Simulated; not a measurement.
# CH$_{2}$AlGeO (doublet): what the fields show

```yaml
atoms:
  - { symbol: C, position_ang: [1.1192, -0.5822, 3.1230] }
  - { symbol: Al, position_ang: [0.0391, -0.5561, 1.4383] }
  - { symbol: Ge, position_ang: [1.6684, 1.2826, 2.5297] }
  - { symbol: O, position_ang: [0.7745, 0.9983, 0.9853] }
  - { symbol: H, position_ang: [0.6940, -0.7146, 4.1330] }
  - { symbol: H, position_ang: [1.9777, -1.2799, 3.0367] }
```

Geometry: r2SCAN-D4/def2-SVP.

Method: isolated molecule in a Gaussian basis; Kohn-Sham density functional theory, functional PBE0.

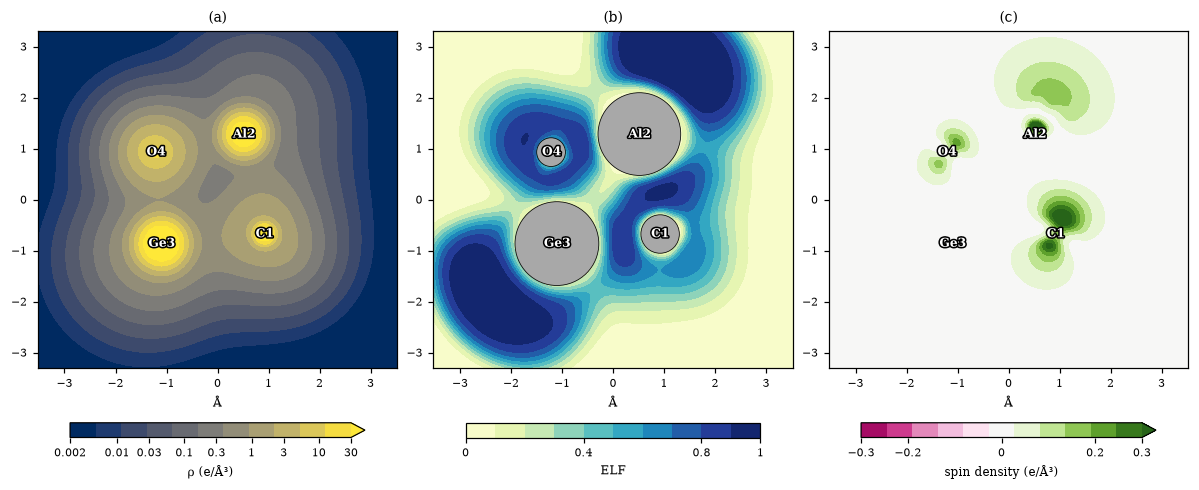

Figure 1. (a) electron density; (b) electron localisation function; (c) spin density (α minus β) on the plane of atoms Al2, C1 and Ge3. Grey discs cover the atomic cores in the ELF map.

> Read the bonding off the picture.

The section cuts through C, Al, Ge and O sites.
Al–O (1.78 Å): ρ is about 0.78 e/Å³ halfway; the ELF peaks at about 0.85 in the valence shell of O, 0.6 Å from its nucleus, and is about 0.50 at the midpoint.
Ge–O (1.81 Å): ρ is about 0.93 e/Å³ halfway; the ELF peaks at about 0.85 in the valence shell of O, 0.6 Å from its nucleus, and is about 0.30 at the midpoint.
C–Al (2.00 Å): the density is about 0.62 e/Å³ at the midpoint; the ELF peaks at about 0.90 between the atoms; a polar covalent bond.
C–Ge (2.03 Å): ρ is about 0.76 e/Å³ halfway; the ELF peaks at about 0.90 in the valence shell of C, 0.7 Å from its nucleus, and is about 0.70 at the midpoint.
The ELF also peaks beside O4, away from the bonds: non-bonding electrons, paired or unpaired.
The unpaired spin (1 electron) lies mostly on Al2 (about 0.7) and C1 (about 0.2), in electrons by Hirshfeld's partition.

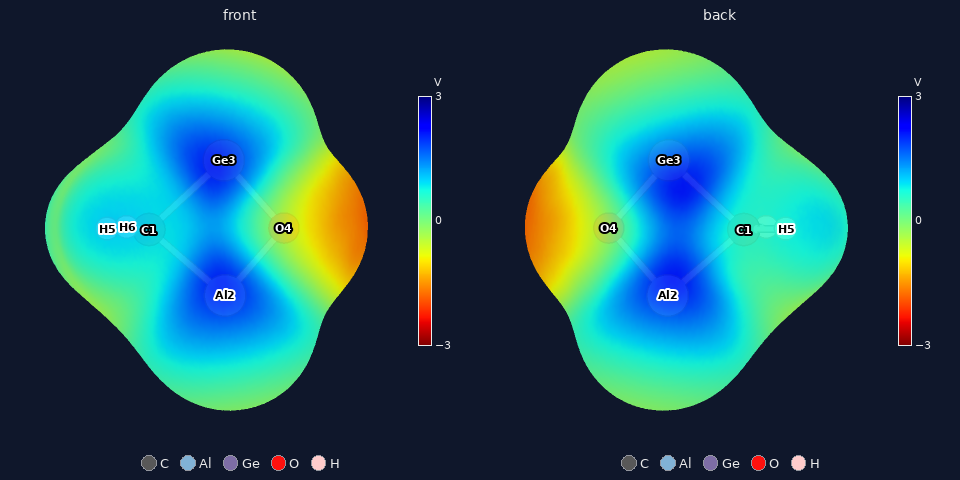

Figure 2. The molecular electrostatic potential painted on the density surface at 0.002 e/bohr³, seen from the front and from behind; red is negative and blue positive.

> Describe the electrostatic potential map.

The most negative region (about −1.7 V) lies over O4, the most positive (about +2.1 V) over Al2 and Ge3. O4 is a likely acceptor of a hydrogen bond.

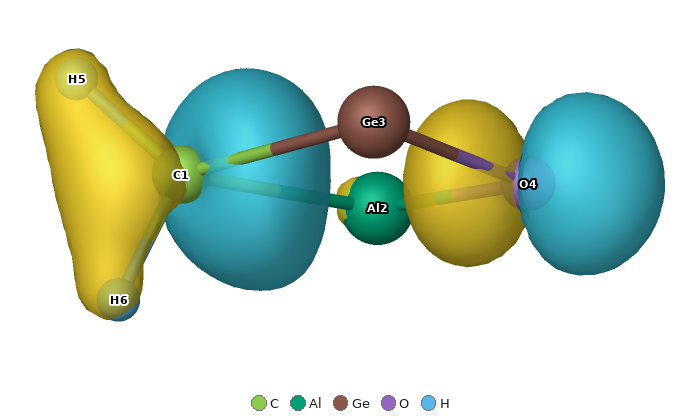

Figure 3. The HOMO−1 (β) at ±0.2 Å⁻³ᐟ² (yellow and cyan are the two phases), seen from one side.

> What is the character of this orbital?

By Hirshfeld shares it lies mainly on O4 (about 40 %), C1 (about 30 %) and Al2 (about 15 %). Its energy is −8.16 eV.

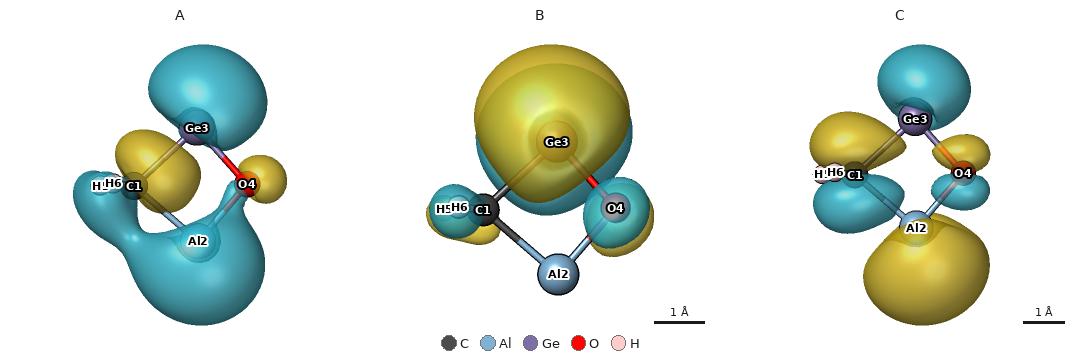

Figure 4. Three frontier orbitals at ±0.08 Å⁻³ᐟ² (yellow and cyan are the two phases), in no order.

> Which picture is the HOMO−1, the HOMO and the LUMO? All are α orbitals.

A is the HOMO−1 (α) (−7.28 eV). By Hirshfeld shares it lies mainly on Ge3 (about 40 %), Al2 (about 35 %) and C1 (about 20 %). C is the HOMO (α) (−5.39 eV). By Hirshfeld shares it lies mainly on Al2 (about 50 %), C1 (about 20 %), Ge3 (about 20 %) and O4 (about 5 %). B is the LUMO (α) (−2.11 eV). It lies mainly on Ge3 (about 80 %) and O4 (about 10 %).

> What is the gap between the highest occupied and lowest empty α orbitals?

3.28 eV between the orbital energies.

The run behind this (6 atoms in its input) took 7.2 s of wall time on 2 threads of Intel Xeon 6975P-C (Granite Rapids). Launch command: `dft run input.yaml --threads 2 --pin off --max-ram 4350MiB --events-out events.jsonl --progress --plain --runs-dir runs`. The host was shared, and the program was a development build.
